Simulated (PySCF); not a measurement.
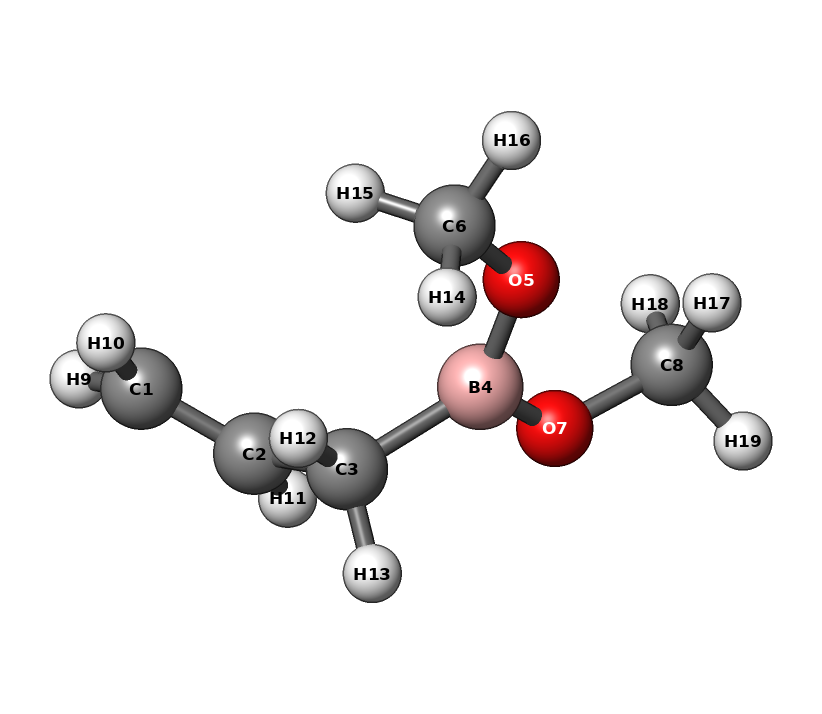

Every bond is drawn as one stick. The geometry was computed by an optimisation with GFN2-xTB. No frequency run is at hand to confirm it as a minimum. Method: PBE0/pcSseg-1 (PySCF 2.14.0).

### Which bond between heavy atoms has the highest Mayer bond order?

C1–C2, 1.98, at a length of 1.321 Å.

List the Mayer bond orders of C1–C2, C2–C3, C3–B4, B4–O5, B4–O7, O5–C6, O7–C8 (bonds between heavy atoms, one of each equivalent set).

```tsv
bond	Mayer order	length (Å)
C1–C2	1.98	1.321
C2–C3	1.05	1.495
C3–B4	0.90	1.613
B4–O5	1.15	1.361
B4–O7	1.20	1.349
O5–C6	0.89	1.405
O7–C8	0.88	1.411
```

The geometry is semi-empirical. Around B such bond lengths and angles can be off by a tenth of an ångström or more and by several degrees, and values that hang on the shape move with them.

The PBE0/pcSseg-1 NMR shielding run behind this (19 atoms in its input) took 40 s of wall time on one thread (processor not recorded).
